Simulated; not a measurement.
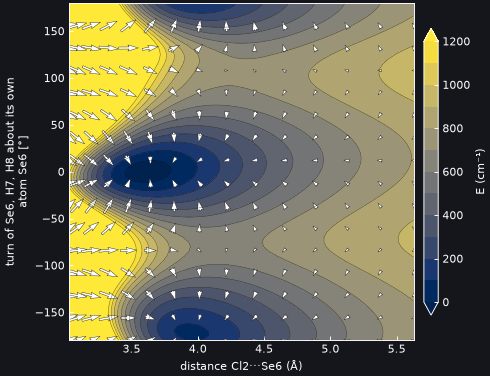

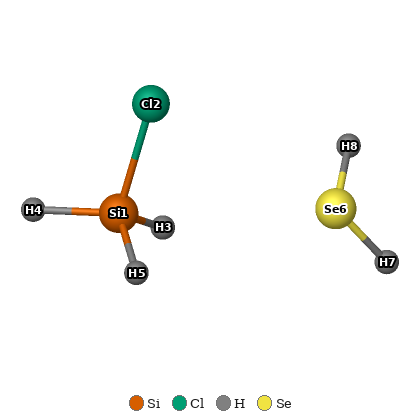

Energy landscape of the pair ClH₃Si···H₂Se. The turn is about an axis along (0.52, −0.83, 0.18) in the frame of the relaxed pair, normal to the line between the partners. Coordinates scanned: (1) distance Cl2···Se6; (2) turn of Se6, H7, H8 about its own atom Se6. Grid: 15 × 15 points. Points are written as (first, second). All energies are given in cm⁻¹ relative to the lowest grid point. Method: RKS PBE0-D4/def2-SVPD.

The picture shows filled contours, arrows along the force (downhill), their lengths compressed, one colour for all values above the top of the scale. Between grid points the surface is interpolated. The second picture is the structure at the lowest point.

**Summarise what can be read from the map.**

The lowest grid point is at (3.642 Å, 12°). The bottom of the well lies between grid points, at about (3.603 Å, 0°), about 47 cm⁻¹ lower on the interpolated surface. A higher local minimum lies near (4.012 Å, −180°) (101 cm⁻¹ above the lowest at that grid point). The highest grid point, (3.027 Å, 132°), lies 7149 cm⁻¹ above the lowest. On the interpolated surface the easiest way out of the lowest well to the well at about (3.94 Å, −170°) passes a barrier of about 710 cm⁻¹, counted from the interpolated bottom of the well. Round the minimum the valley is somewhat tilted: raising distance Cl2···Se6 shifts the best value of the second coordinate upwards (coupling k₁₂/√(k₁₁k₂₂) about −0.2).

Grid values (cm⁻¹):

```
second ↓, first →  3.027  3.091  3.197  3.328  3.477  3.642  3.821  4.012  4.215  4.427  4.650  4.882  5.122  5.371  5.627
              156   7120   5792   4077   2605   1550    888    535    394    378    427    507    597    686    766    831
              132   7149   5976   4437   3079   2062   1377    965    749    658    645    680    739    803    860    906
              108   5701   4793   3606   2563   1784   1260    945    783    723    724    760    808    857    901    937
               84   4799   4016   2998   2112   1463   1042    805    700    675    694    735    784    834    879    918
               60   3997   3292   2387   1616   1071    735    567    511    523    569    631    698    762    818    866
               36   2663   2122   1441    882    512    314    250    271    339    427    520    609    691    760    818
               12   1421   1048    598    256     63      0     32    119    233    352    468    573    664    741    804
              −12   1122    807    437    169     32      7     59    156    274    393    508    610    697    769    826
              −36   2040   1631   1128    731    480    360    336    373    443    527    614    695    766    825    872
              −60   3535   2944   2185   1541   1083    800    656    608    618    659    714    772    825    872    910
              −84   4431   3707   2769   1957   1364    981    768    676    658    682    726    776    826    871    909
             −108   4183   3462   2533   1735   1161    801    613    543    544    583    640    702    764    819    866
             −132   3622   2931   2048   1305    787    481    342    317    359    432    518    604    684    754    812
             −156   3976   3144   2090   1215    620    285    149    140    203    300    410    519    619    704    774
             −180   5530   4377   2910   1683    840    353    137    101    162    265    382    499    605    697    772
```

Each point was launched as `dft run input.yaml --threads 1 --pin off --max-ram 2560MiB --backend cpu --events-out ev --progress --plain --runs-dir out`. Time for the 225 points that were run: 49 min on 1 thread of Arm Neoverse N1 (shared host).
